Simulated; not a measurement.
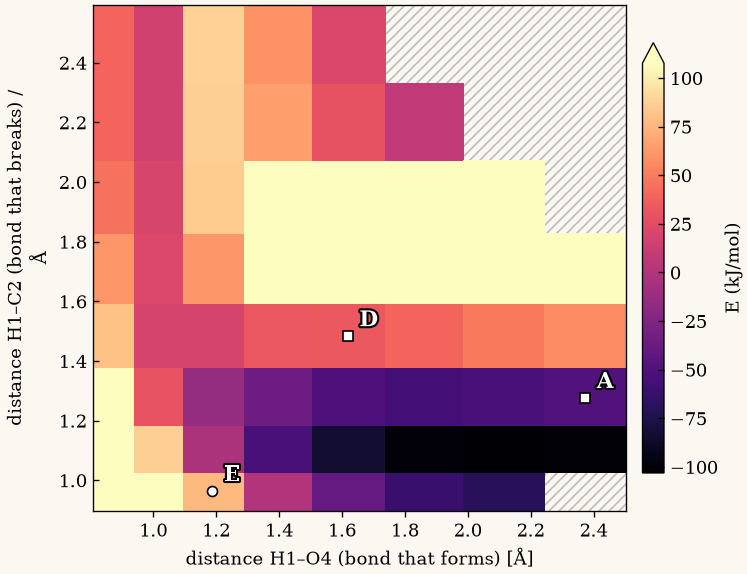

The reacting system C3H5O (fragments C₂H₂ + CH₃O where the first distance is long, CH₄O + C₂H where the second is long), spin multiplicity 2. 
- First axis: distance H1–O4 (bond that forms). Second axis: distance H1–C2 (bond that breaks).
- Relaxed at each point: all other coordinates.
- The grid has 8 × 8 points. At 7 points there is no value.
- Points are written as (first, second).
- Energies: kJ/mol, counted from a guessed transition structure relaxed with its forming and breaking bonds held.
- Energies and slopes of some neighbouring points disagree (a jump in structure or state, or too coarse a mesh).
- Level of theory: UKS PBE0-D4/def2-SVP.

In the figure: one coloured cell a grid point, one colour for all values above the top of the scale, hatched blanks where no value was computed, lettered points.

### Is A the lowest point of the computed grid?

No. A lies 53 kJ/mol above the lowest grid point, which is at (2.110 Å, 1.095 Å).

### Rank the lettered points by energy, lowest first.

A (−50 kJ/mol), D (33 kJ/mol), E (76 kJ/mol).

The run behind this (9 atoms in its input) needed 51 min of wall time on one thread of Arm Neoverse V1. The command was `dft run input.yaml --threads 1 --pin off --max-ram 2560MiB --backend cpu --events-out ev --progress --plain --runs-dir out`. The host was shared, and the program was a development build.
